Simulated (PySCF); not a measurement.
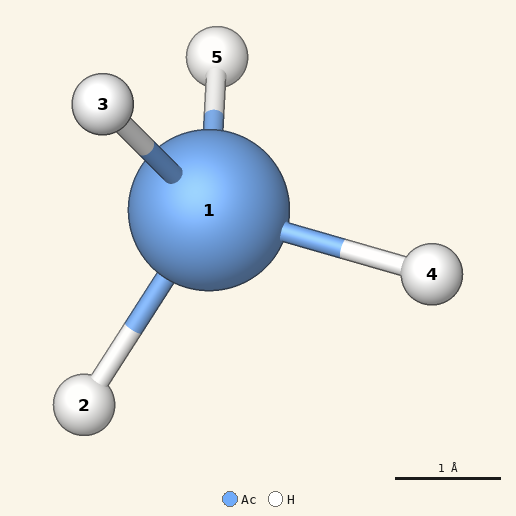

The view is orthographic, and the bar gives the scale. Charge −1, singlet. The geometry was computed by an optimisation with PBE0/RSC97/def2-TZVP with core potentials.

Give an XYZ file in the frame of the picture: x to the right, y up, z towards the viewer, origin at the mean of the atomic positions.

```xyz
5
AcH4
Ac   0.00   0.00   0.00
H   -1.20  -1.87  -0.61
H   -1.02   1.02   1.79
H    2.14  -0.62   0.58
H    0.08   1.47  -1.77
```

The search tried a few shapes and spins; others may lie lower.

Time and hardware: the run behind this (5 atoms in its input) needed 31 s of wall time on 2 threads of Arm Neoverse V1. The host was shared, so the time is rough.
